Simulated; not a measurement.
# States layer by layer in Ag(100)-p(2x2)-O, top site

The density of states of Ag(100)-p(2x2)-O, top site, projected onto the atoms of each layer (PBE, 10 × 10 k-points in the plane). Symbols along the top name the layers, the dashed line is the Fermi level. The brightest or darkest 1 % of values share one colour.

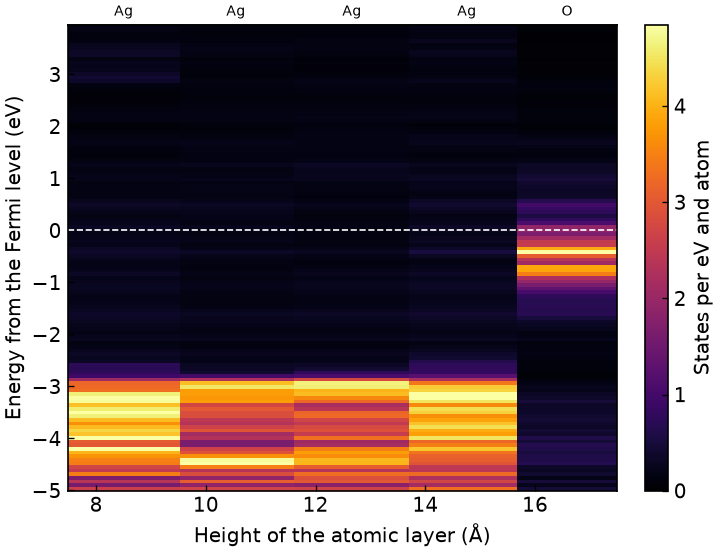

Within 1 eV of the Fermi level the O layer at 16.6 Å (one atom a cell, where full layers have four) has the most states, 1.84 per eV and atom, and the Ag layer at 12.7 Å the fewest, 0.18.

Values given without a source come from calculations.

Measured cost: 2.5 min on 8 threads of Arm Neoverse N1, shared host (SCF and DOS, PBE, Ag16O, 17 atoms, k-mesh 10×10×1, cutoff 420 eV).
